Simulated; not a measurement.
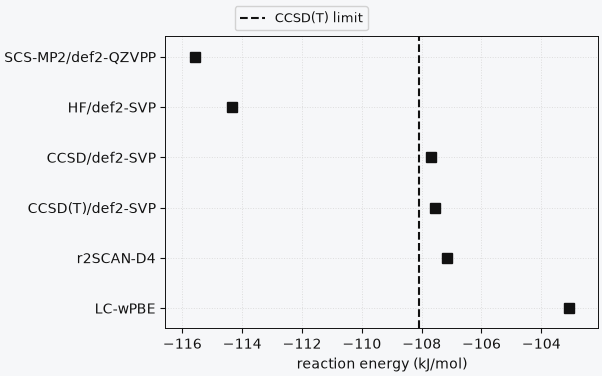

Electronic reaction energy of AlSi₂H₆OCl (O[SiH]([SiH3])[AlH][Cl]) + CH₄S (CS) → CH₄AlClS (C[S][AlH][Cl]) + Si₂H₆O (O[SiH2][SiH3]) (SMILES in brackets) at several levels (functionals in def2-TZVPP unless a basis is named), isolated molecules at PBE0-D4 triple-zeta geometries, minima by their frequencies, no zero-point or thermal terms. The line is frozen-core CCSD(T) at the basis limit (MP2 extrapolated from triple and quadruple zeta, plus CCSD(T) less MP2 in a smaller set). No dispersion term is added to LC-wPBE. The distance of SCS-MP2/def2-QZVPP, HF/def2-SVP, CCSD/def2-SVP and CCSD(T)/def2-SVP to the limit includes basis error.

> What do zero-point energy and temperature add?

Zero-point change 1.8 kJ/mol; at 298.15 K and 1 bar the CCSD(T) limit plus thermal terms gives an enthalpy of reaction of −108.1 and a free energy of −105.0 kJ/mol (harmonic PBE0-D4 modes, ideal gas).

> Give the values.

| level | kJ/mol | less CCSD(T) limit |
| --- | --- | --- |
| SCS-MP2/def2-QZVPP | −115.6 | −7.5 |
| HF/def2-SVP | −114.3 | −6.2 |
| CCSD/def2-SVP | −107.7 | 0.4 |
| CCSD(T)/def2-SVP | −107.5 | 0.6 |
| r2SCAN-D4 | −107.1 | 1.0 |
| LC-wPBE | −103.1 | 5.0 |
| CCSD(T) limit | −108.1 | 0.0 |

Caveats: one conformer of each flexible molecule.
